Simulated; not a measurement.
**CHF₂GaO (SMILES O=[CH][Ga]([F])[F]): density, localisation and related maps**

```xyz
6

C    -0.3655    1.4028    0.6347
F    -1.8188   -1.1913   -0.8668
F     0.4468   -1.8535    0.9124
Ga   -0.5703   -0.5929    0.2284
O     0.4824    1.7981    1.3792
H    -1.0751    2.0966    0.1347
```

Geometry: B3LYP-D3(BJ)/6-311G**.

Theory: isolated molecule in a Gaussian basis; Kohn-Sham density functional theory, functional PBE0.

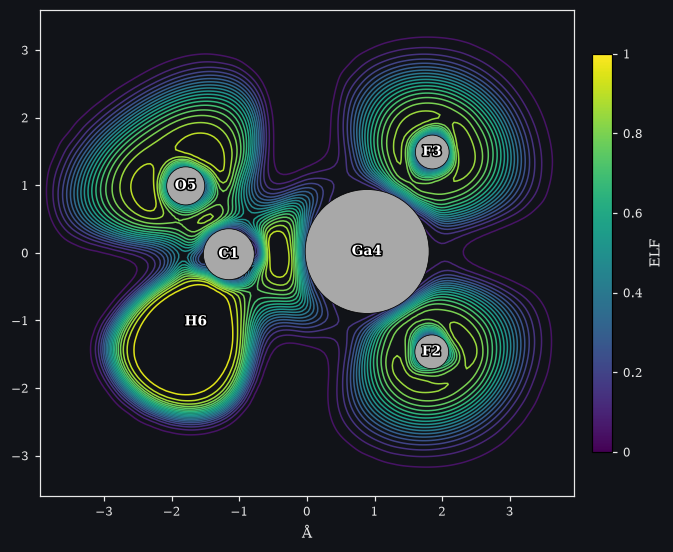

Figure 1. Electron localisation function on the molecular plane. Grey discs cover the atomic cores.

Q: What do the fields say about this system?

A:
- Atoms in the plane: C, F, Ga, O and H.
- C–O (1.20 Å): the ELF peaks at about 0.85 between the atoms (a multiple bond).
- Ga–F (1.76 Å): the ELF peaks at about 0.80 in the valence shell of F, 0.5 Å from its nucleus, and is about 0.15 at the midpoint.
- C–Ga (2.05 Å): the ELF peaks at about 0.95 in the valence shell of C, 0.7 Å from its nucleus, and is about 0.60 at the midpoint.
- C–H (1.11 Å): the ELF climbs to about 1 towards the hydrogen, as it does in any bond to H: an ordinary covalent bond to hydrogen.
- The ELF also peaks beside F2, O5 and F3, away from the bonds: lone-pair regions.

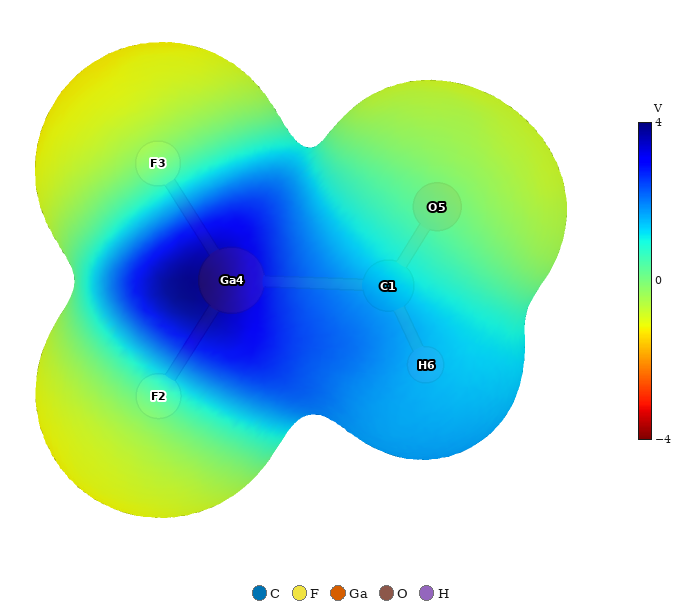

Figure 2. The electrostatic potential painted on the density surface at 0.002 e/bohr³, seen at a tilt; the colour scale runs from red (negative) to blue (positive).

Q: Which sites attract a positive test charge, and which a negative one?

A: A positive charge is drawn to the negative regions and a negative charge to the positive ones. The most negative region (about −1.2 V, or −28 kcal/mol for a unit charge) lies over F2 and F3, the most positive (about +3.9 V, or +90 kcal/mol for a unit charge) over Ga4.

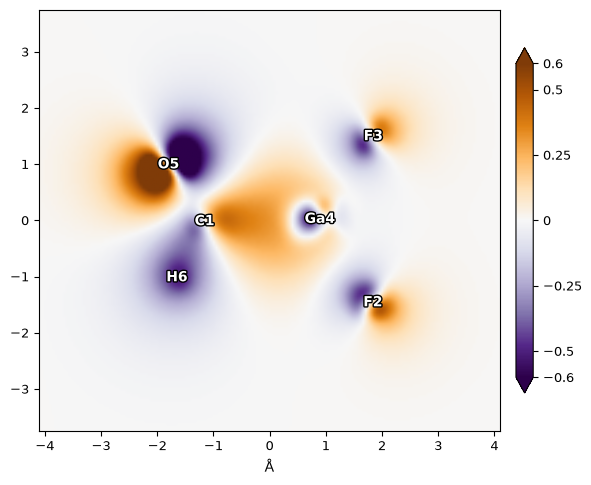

Figure 3. The HOMO on the molecular plane (values in Å⁻³ᐟ²; the overall sign is arbitrary).

Q: What is the character of this orbital?

A: By Hirshfeld shares it lies mainly on O5 (about 45 %), C1 (about 20 %), Ga4 (about 20 %) and H6 (about 10 %); it is symmetric in the molecular plane (an in-plane orbital: σ, lone-pair or in-plane π type). Its energy is −8.02 eV.

Time and hardware: the run behind this (6 atoms in its input) took 7.2 s (wall time) on 2 threads of Arm Neoverse V1. The command was `dft run input.yaml --threads 2 --pin off --max-ram 4350MiB --events-out events.jsonl --progress --plain --runs-dir runs`. The host was shared, and the program was a development build.
